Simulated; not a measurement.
# Atoms in CSe₂

CSe₂, trigonal, space group P3̄m1 (No. 164); a = 3.055 Å and c = 6.029 Å. Cell and atoms were relaxed with PBEsol.

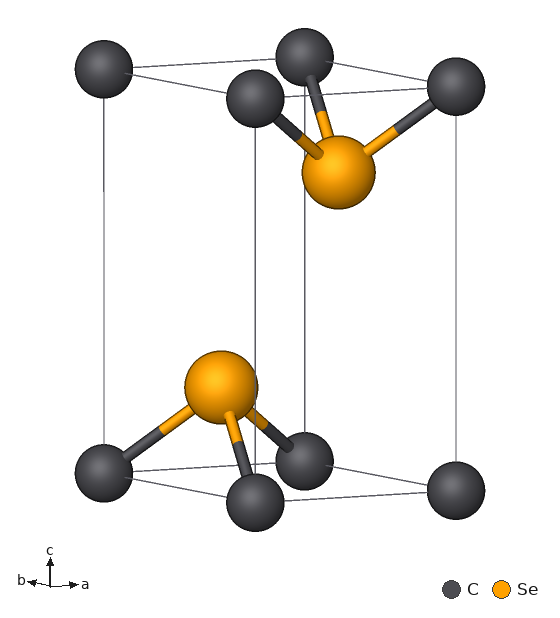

The frame is the conventional cell.

Each C has six Se neighbours, 2.23 Å away, at the corners of an octahedron. Each Se has six Se and three C neighbours, three at 2.23 Å and six at 3.06 Å. The bonds drawn link the atoms into layers; none run from one layer to the next.

With 1 formula unit in a cell of 48.7 Å³ the density is 5.79 g/cm³. This arrangement was built for the calculation; it isn't taken from a measured crystal.

Measured cost: 30 s on 2 threads of Arm Neoverse V1, shared host (cell relaxation, PBEsol, CSe2, 3 atoms, k-mesh 15×15×8, cutoff 420 eV).
